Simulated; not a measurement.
```xyz
9

C     0.0694    0.1459    0.7687
Al    1.4984    0.9203   -0.2273
Al    0.0169   -1.3761   -0.5540
F     1.5346   -0.3661   -1.4385
H    -1.1211   -1.3256   -1.6687
H     0.7219   -2.7372   -0.1173
H     0.3323   -0.1349    1.8048
H     2.5732    2.0450   -0.4843
H    -0.8447    0.7651    0.8177
```

Geometry: r2SCAN-D4/def2-SVP.

The calculation used an electronic-structure code, isolated molecule in a Gaussian basis; Kohn-Sham density functional theory, functional PBE0.

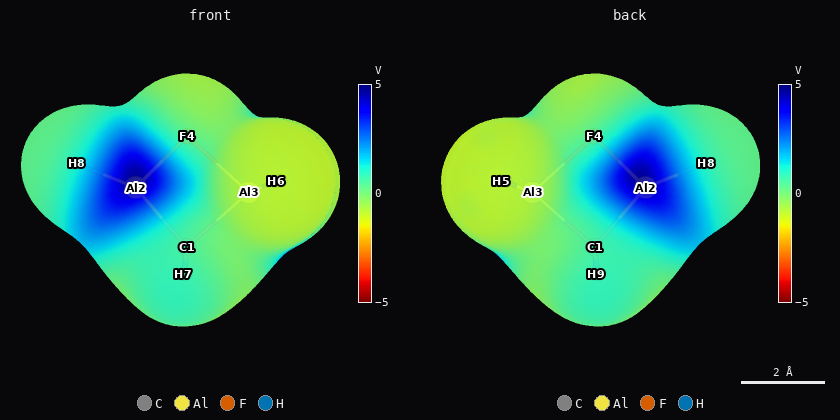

CH5Al2F. The molecular electrostatic potential painted on the density surface at 0.002 e/bohr³, seen from the front and from behind; the colour scale runs from red (negative) to blue (positive).

Describe the electrostatic potential map.

The most negative region (about −0.9 V, or −21 kcal/mol for a unit charge) lies over H5 and H6, the most positive (about +4.5 V, or +104 kcal/mol for a unit charge) over Al2.

Time and hardware: the run behind this (9 atoms in its input) took 12 s (wall time) on one thread of Arm Neoverse V1. The host was shared with other jobs. The program was a development build.
